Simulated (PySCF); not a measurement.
The calculation's input:

```
{"job": {"kind": "uv", "xc": "wB97X-D", "basis": "def2-SVPD", "nstates": 8, "ntriplets": 3}, "charge": 0, "multiplicity": 1}
C     -2.596041    -2.030889    -0.770902
C     -1.829773    -1.188224    -0.384362
Si    -0.711555     0.174659     0.231942
N     -0.223284     0.031492     1.879696
P     -1.823182     2.139544     0.181179
C      0.833074     0.132354    -0.853951
C      2.139211     0.650304    -0.323213
C      1.957558    -0.813218    -0.545953
H     -3.256156    -2.776595    -1.112526
H      0.301899    -0.774010     2.177618
H     -0.856812     0.327565     2.604319
H     -2.805432     1.680967    -0.676817
H     -1.085403     2.670587    -0.860523
H      0.657581     0.308013    -1.909246
H      2.785555     1.198427    -0.993316
H      2.164055     1.008745     0.694464
H      2.473034    -1.278227    -1.373370
H      1.866910    -1.455176     0.316669
```

Command:

```sh
OMP_NUM_THREADS=1 python probes_run.py task.json out
```

Geometry: GFN2-xTB.

These are results of wB97X-D/def2-SVPD, SCF density, gas phase in PySCF, not measurements.

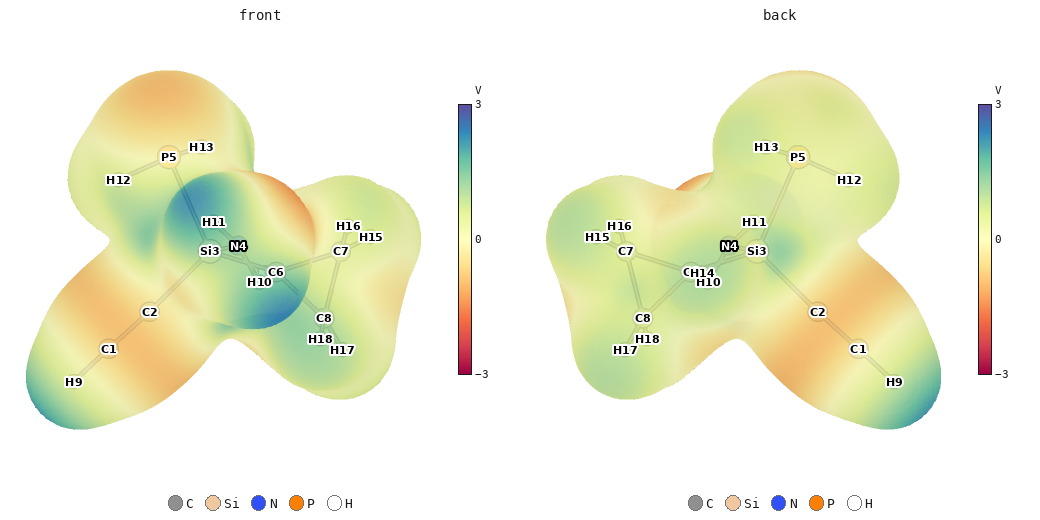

C5H10NPSi. The molecular electrostatic potential painted on the density surface at 0.004 e/bohr³, seen from the front and from behind; red is negative and blue positive.

**Which sites attract a positive test charge, and which a negative one?**

A positive charge is drawn to the negative regions and a negative charge to the positive ones. The most negative region (about −1.3 V) lies over N4, the most positive (about +2.3 V) over H10 and H11. N4 is a likely acceptor of a hydrogen bond.

**How polar is the molecule by this calculation?**

Its dipole moment is 1.33 D.

Run time: the TDDFT wB97X-D/def2-SVPD run behind this (18 atoms in its input) needed 2.1 min of wall time on one thread of Arm Neoverse N1, with a peak memory of 1.1 GiB. The host was shared, so the time is rough.
